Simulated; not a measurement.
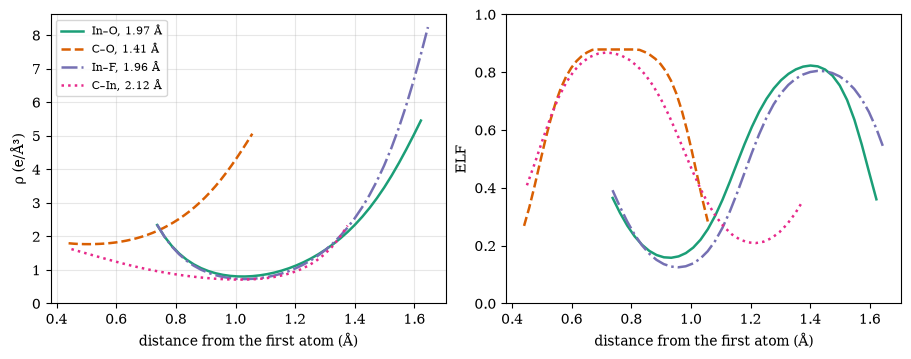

*C2H6FInO (SMILES C[O][In]([CH3])[F]). Electron density and electron localisation function along straight lines between neighbouring atoms. The curves leave out the atomic cores.*

Geometry: PBE0-D4/def2-TZVP; core potentials replace the inner electrons of In.

All numbers below come from RKS PBE0-D4/def2-TZVPP.

The calculation's input:

```
crystal:
  periodic: [false, false, false]
  atoms:
    - {symbol: C, position_ang: [-1.385525, 1.968762, -0.173887]}
    - {symbol: O, position_ang: [-1.132481, 0.689187, 0.357498]}
    - {symbol: In, position_ang: [0.467476, -0.353584, -0.108241]}
    - {symbol: C, position_ang: [1.156815, -2.265150, 0.482855]}
    - {symbol: F, position_ang: [1.492313, 0.752351, -1.367873]}
    - {symbol: H, position_ang: [-0.607487, 2.315764, -0.863126]}
    - {symbol: H, position_ang: [-1.466355, 2.698198, 0.640869]}
    - {symbol: H, position_ang: [-2.339338, 1.962650, -0.714843]}
    - {symbol: H, position_ang: [1.201128, -2.315697, 1.569988]}
    - {symbol: H, position_ang: [2.146282, -2.427270, 0.059517]}
    - {symbol: H, position_ang: [0.467183, -3.025202, 0.117243]}
basis:
  gaussian: {orbitals: def2-TZVPP}
hamiltonian: {xc: pbe0, dispersion: d4}
output: {orbitals: {seedname: orbitals}}
```

Run with:

```sh
dft run in.yaml --threads 4 --pin off --events-out ev --progress --plain --max-ram 10444MiB
```

### Compare the contacts.

In–O (1.97 Å): ρ at the midpoint is about 0.82 e/Å³; the ELF peaks at about 0.80 in the valence shell of O, 0.6 Å from its nucleus, and drops to about 0.15 between the two atoms.
C–O (1.41 Å): ρ is about 2 e/Å³ halfway, with its minimum of 1.8 e/Å³ about 0.5 Å from C; the ELF peaks at about 0.90 between the atoms, as expected for a shared but strongly polarised pair.
In–F (1.96 Å): ρ at the midpoint is about 0.76 e/Å³; the ELF peaks at about 0.80 in the valence shell of F, 0.5 Å from its nucleus, and drops to about 0.15 between the two atoms.
C–In (2.12 Å): ρ at the midpoint is about 0.72 e/Å³; the ELF peaks at about 0.85 in the valence shell of C, 0.7 Å from its nucleus, and drops to about 0.20 between the two atoms.

Cost: the PBE0-D4/def2-TZVPP single point behind this (11 atoms in its input) took 3.1 s (wall time) on 4 threads of Arm Neoverse V2. The host was shared, so the time is rough. The program was a development build.
